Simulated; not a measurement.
# FH₃SbSi (SMILES F[SiH-][SbH2]) (charge −1): what the fields show

Input file:

```
crystal:
  periodic: [false, false, false]
  atoms:
    - symbol: F
      position_ang: [-0.735328, 1.483345, 1.802218]
    - symbol: Sb
      position_ang: [-0.586882, -0.255629, -1.113945]
    - symbol: Si
      position_ang: [0.515441, 0.372868, 1.314939]
    - symbol: H
      position_ang: [0.910476, -0.835476, -1.769506]
    - symbol: H
      position_ang: [-1.067225, -1.885911, -0.748383]
    - symbol: H
      position_ang: [1.374547, 1.415521, 0.542828]
basis:
  gaussian:
    orbitals: def2-TZVPD
output: {forces: true, orbitals: {seedname: orbitals}}
hamiltonian:
  xc: {name: PBE0}
total_charge: -1
```

Launched as:

```sh
dft run input.yaml --threads 1 --pin off --max-ram 2610MiB --events-out events.jsonl --progress --plain --runs-dir runs
```

Geometry: B3LYP-D3(BJ)/def2-SVPD; core potentials replace the inner electrons of Sb.

Computed with an electronic-structure code, isolated molecule in a Gaussian basis; Kohn-Sham density functional theory, functional PBE0.

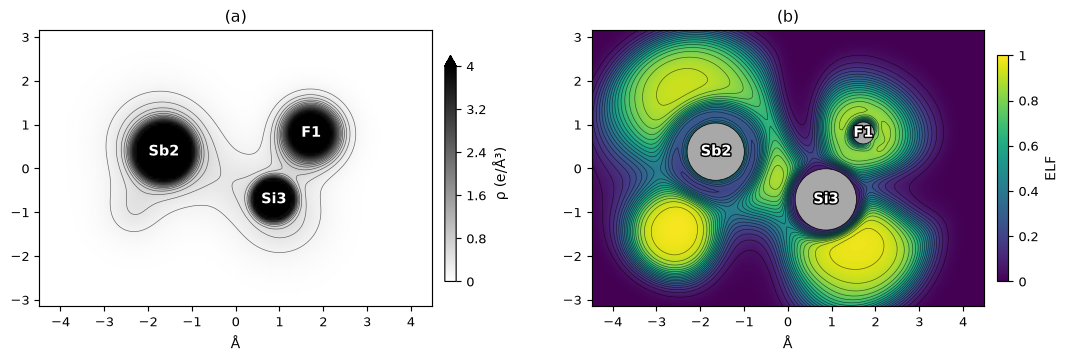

Figure 1. (a) electron density; (b) electron localisation function on the plane of atoms F1, Si3 and Sb2. Grey discs cover the atomic cores in the ELF map.

Q: Read the bonding off the picture.

A: The section cuts through F, Sb and Si sites.
Si–F (1.74 Å): the density is about 0.83 e/Å³ at the midpoint; the ELF peaks at about 0.85 in the valence shell of F, 0.5 Å from its nucleus, and is about 0.55 at the midpoint.
Si–Sb (2.74 Å): ρ is about 0.41 e/Å³ halfway; the ELF peaks at about 0.90 between the atoms: localised, covalent bonding.
The ELF also peaks beside Si3 and F1, away from the bonds: lone-pair regions.

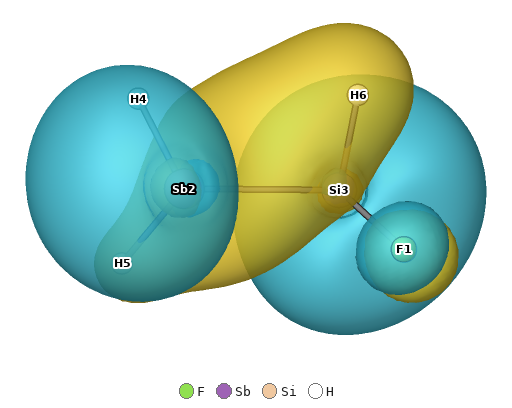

Figure 2. The HOMO at ±0.05 Å⁻³ᐟ² (yellow and cyan are the two phases), seen across its widest extent.

Q: Describe this orbital and give its energy.

A: By Hirshfeld shares it lies mainly on Si3 (about 55 %) and Sb2 (about 30 %). Its energy is −0.72 eV.

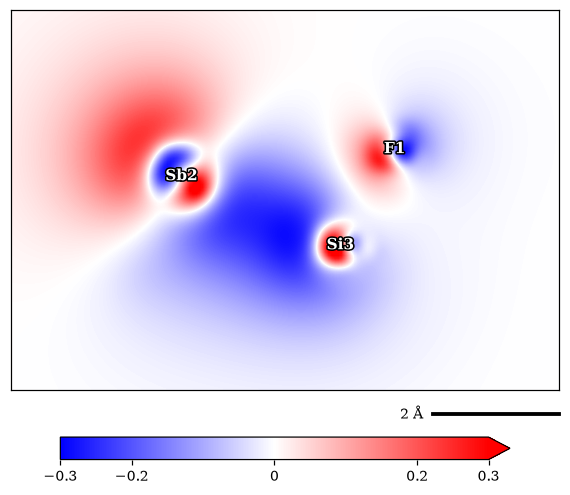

Figure 3. The HOMO−1 on the plane of atoms F1, Si3 and Sb2 (values in Å⁻³ᐟ²; the overall sign is arbitrary).

Q: Where does this orbital lie, and at what energy?

A: By Hirshfeld shares it lies mainly on Si3 (about 40 %), Sb2 (about 35 %) and H6 (about 20 %). Its energy is −2.33 eV.

Run time: the run behind this (6 atoms in its input) took 16 s on one thread of AMD EPYC (Zen 3). The host was shared, and the program was a development build.
